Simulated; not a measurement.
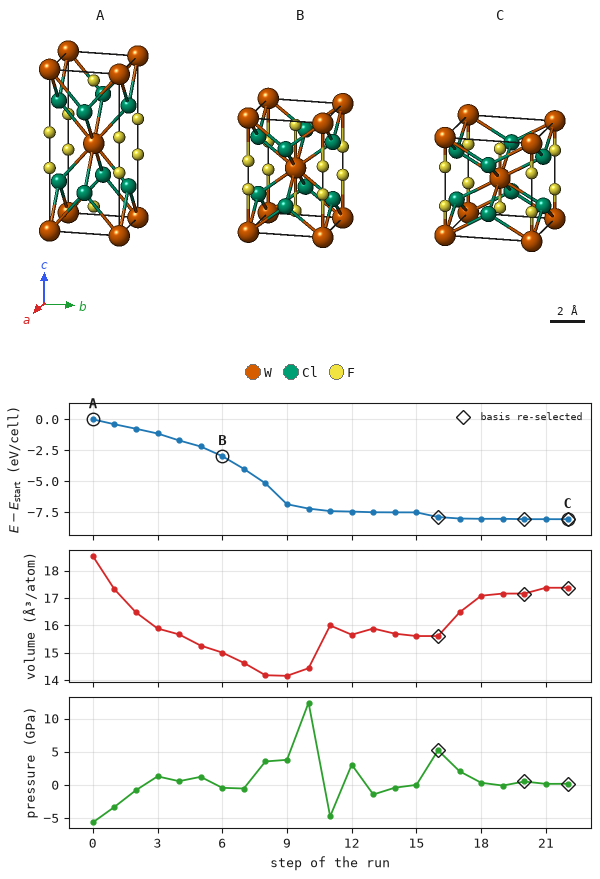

Frames of a relaxation of crystalline WCl₂F₂ (a generated structure, set up in I4/mmm) (coarse preliminary run), marked on the history of the run. A ball-and-stick model of the conventional cell (2 times the calculation's cell), seen slightly off an axis. Lengths and directions refer to the drawn axes.

These are results of an electronic-structure code, DFT PBE, scalar-relativistic, plane waves, PAW, not measurements.

The input:
```yaml
crystal:
  lattice:
    - [-2.15250492, 2.15250492, 5.00041884]
    - [2.15250492, -2.15250492, 5.00041884]
    - [2.15250492, 2.15250492, -5.00041884]
  atoms:
    - { symbol: W, position: [0.0, 0.0, 0.0] }
    - { symbol: Cl, position: [0.75, 0.25, 0.5] }
    - { symbol: Cl, position: [0.25, 0.75, 0.5] }
    - { symbol: F, position: [0.38999999, 0.38999999, 0.0] }
    - { symbol: F, position: [0.61000001, 0.61000001, 0.0] }
basis:
  ecutwfc: 420
kpoints:
  mp_grid: { grid: [6, 6, 6] }
hamiltonian:
  xc: pbe
scf:
  occupations: { method: gaussian, width: 0.1 }
  lower_state_search: "off"
output:
  forces: true
  stress: true
  eigenvalues: true
  populations: true
magnetization:
  spin_polarized: true
relax:
  adjacent_minimum: "off"
  f_tol: 0.04
  max_steps: 70
  cell: { stress_tol: 0.4 }
```

Run as
```bash
dft run input.yaml --threads 1 --pin off --max-ram 2560MiB --backend cpu --events-out ev --progress --plain --runs-dir out
```

Q: What happens along the run?

A: The largest moves relative to the cell, 0.54 Å, are those of F4 and F5. F4 goes along −c. W and Cl stay in place. Cell: a = b 4.305 → 5.356 Å (+24.4 %), c 10.001 → 6.056 Å (−39.4 %). Volume −6.3 %. Near-neighbour distances that change, for instance: W1–F4 3.900 → 1.826 Å, W1–Cl2 3.299 → 3.076 Å. New near contacts form: W1–F4 (3.90 → 1.83 Å), W1–F5 (3.90 → 1.83 Å). The space group stays I4/mmm (No. 139). Over 19 accepted moves (22 points after the start) the energy falls by 8.055 eV per cell of the calculation. Largest force component: 0.66 eV/Å at the start, 0.026 eV/Å at the end. The pressure goes from −5.66 to 0.17 GPa. At 3 points the geometry stayed and the basis and grid were re-selected for the new cell (energy shift of 0.375 eV per cell of the calculation at most each time). The run may lie on a higher electronic state than the lowest, so the end point isn't shown to be the ground-state structure. The run took 5.1 min on 1 thread of Intel(R) Xeon(R) Processor @ 2.70GHz, with other jobs on the host, peak memory 0.68 GiB. Energy changes below include the shifts from bases selected anew. From step 0 to 6: F atoms move most (0.09 Å), volume −19.0 %, energy −2.970 eV per cell of the calculation. From step 6 to 22: F atoms move most (0.46 Å), volume +15.8 %, energy −5.085 eV per cell of the calculation.

```csv
step,"E − E(0), meV/atom","largest force component, eV/Å","pressure, GPa","volume, Å³/atom",note
0,0.00,0.6600,-5.66,18.535,
1,-79.13,0.3159,-3.32,17.323,
2,-151.84,0.1768,-0.80,16.476,
3,-228.30,0.9938,1.29,15.887,
4,-340.32,1.3258,0.57,15.671,
5,-438.04,2.3598,1.22,15.263,
6,-594.01,3.2358,-0.44,15.008,
7,-798.75,5.1013,-0.54,14.632,
8,-1031.72,6.3630,3.54,14.180,
9,-1369.44,4.1186,3.78,14.158,
10,-1439.73,0.9426,12.40,14.436,
11,-1480.33,1.0470,-4.75,15.998,
12,-1487.92,1.0161,3.06,15.660,
13,-1498.97,0.0479,-1.44,15.885,
14,-1500.59,0.0289,-0.41,15.698,
15,-1500.91,0.0017,0.01,15.611,
16,-1575.94,0.0240,5.22,15.611,"same geometry, new basis"
17,-1600.08,0.0116,2.05,16.478,
18,-1604.66,0.0532,0.33,17.084,
19,-1604.59,0.0294,-0.10,17.162,
20,-1610.50,0.0268,0.52,17.162,"same geometry, new basis"
21,-1610.61,0.0255,0.16,17.375,
22,-1611.01,0.0256,0.17,17.375,"same geometry, new basis"
```
